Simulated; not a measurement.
**TaO₃: single-point calculation (part 1 of 3)**

TaO₃ (P6₃/mmc, 8 atoms in the cell), computed with DFT r2SCAN, scalar-relativistic, plane waves, PAW, spin-polarised.

The structure was made by swapping elements on the sites of another compound; it need not be a known phase. It belongs to a series of runs on one base structure; here: Ni3Sn (D0_19) type (P6_3/mmc, No. 194). Figures and captions count atoms from 1; the log counts them from 0 in places.

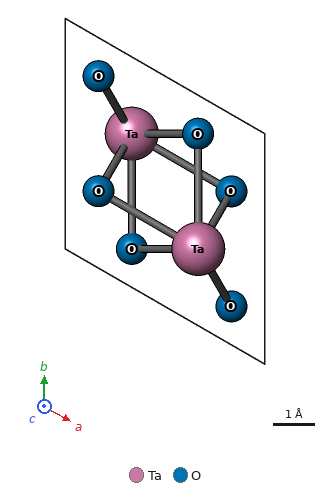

Fig. 1: The input geometry (ball-and-stick view of the cell of the calculation, along the c axis). An atom can appear more than once, as a periodic image.

The input:
```yaml
crystal:
  lattice:
    - [5.6480772571, 0.0, 0.0]
    - [-2.8240386285, 4.8913783871, 0.0]
    - [0.0, 0.0, 4.5334534537]
  atoms:
    - { symbol: Ta, position: [0.3333333333, 0.6666666667, 0.25], spin: 1.0 }
    - { symbol: Ta, position: [0.6666666667, 0.3333333333, 0.75], spin: 1.0 }
    - { symbol: O, position: [0.833, 0.666, 0.25] }
    - { symbol: O, position: [0.167, 0.833, 0.75] }
    - { symbol: O, position: [0.334, 0.167, 0.25] }
    - { symbol: O, position: [0.167, 0.334, 0.75] }
    - { symbol: O, position: [0.833, 0.167, 0.25] }
    - { symbol: O, position: [0.666, 0.833, 0.75] }
basis:
  ecutwfc: 500
kpoints:
  mp_grid: { grid: [6, 6, 4] }
hamiltonian:
  xc: r2scan
scf:
  occupations: { method: gaussian, width: 0.1 }
  lower_state_search: "off"
output:
  forces: true
  stress: true
  eigenvalues: true
  populations: true
magnetization:
  spin_polarized: true
```

Launch command:
```bash
dft run input.yaml --threads 1 --pin off --max-ram 3072MiB --backend cpu --events-out ev --progress --plain --runs-dir out
```

Log:
```
Engine: dft, aarch64-unknown-linux-gnu
Pseudopotentials: kind: paw
Pseudopotential: Ta, paw, valence charge 13, recommended cutoff 500 eV (meta_gga), Ta.paw
Pseudopotential: O, paw, valence charge 6, recommended cutoff 500 eV (meta_gga), O.paw
Functional definition: r2SCAN
  parameter k0 = 0.174
  parameter k1 = 0.065
  parameter a1 = 4.9479
  exchange = r2scan_x(k0 = k0, k1 = k1, a1 = a1)
  correlation = r2scan_c
Crystal: 8 atoms, lattice volume = 125.245 Å³
Basis set: ecut = 500 eV, 3179 PW (Γ), exchange–correlation on 180×180×144 points (64 copies of the dense FFT grid, shifted against one another)
Bands: 40, of which v1, the nominal top of the filled ones, is band 31 counted from 1 (30 counted from 0)
Symmetry: 24 space group operations
Space group: P63/mmc (ITA 194), of the structure as read, at distance tolerance 5.0e-5 Å
Magnetic group: BNS 194.263 (UNI 1493), of the structure as read, at distance tolerance 5.0e-5 Å
k-points: 21 of 144
Non-local potential: Ta, projectors of the file, l = 0: 3, l = 1: 2, l = 2: 2, l = 3: 1
Non-local potential: O, projectors of the file, l = 0: 2, l = 1: 2, l = 2: 1
PAW form: soft (Blöchl's): semilocal exchange-correlation on the pseudo side does not see the compensation charge
PAW frozen core: Ta, regenerated for the run's functional (the file was generated under x = pbe(κ = 0.804, μ = 0.2195149727645171), c = pbe(β = 0.06672455060314922))
PAW frozen core: O, regenerated for the run's functional (the file was generated under x = pbe(κ = 0.804, μ = 0.2195149727645171), c = pbe(β = 0.06672455060314922))
PAW one-centre angular grid: Ta, 590 points (default); XC on 160 Gauss nodes
PAW one-centre angular grid: O, 302 points (default); XC on 160 Gauss nodes
Initial density: superposition of atomic densities (chi_scale 0.1, normalization cell, long waves kept (reshape's long-wave potential 0.08 eV rms))
Starting moments: Σ|m| = 2 μB on 2 of 8 sites
Initial wavefunctions: pseudopotential atomic-orbital guess
Functional: x = r2scan, c = r2scan; τ floored in thin density (d = 2e-4 eV/Å³)
```

Time and hardware: a run of the r2SCAN single point behind this (8 atoms in its input) took 80 s on one thread of Arm Neoverse V2, with a peak memory of 0.81 GiB. The host was shared with other jobs. The program was a development build.
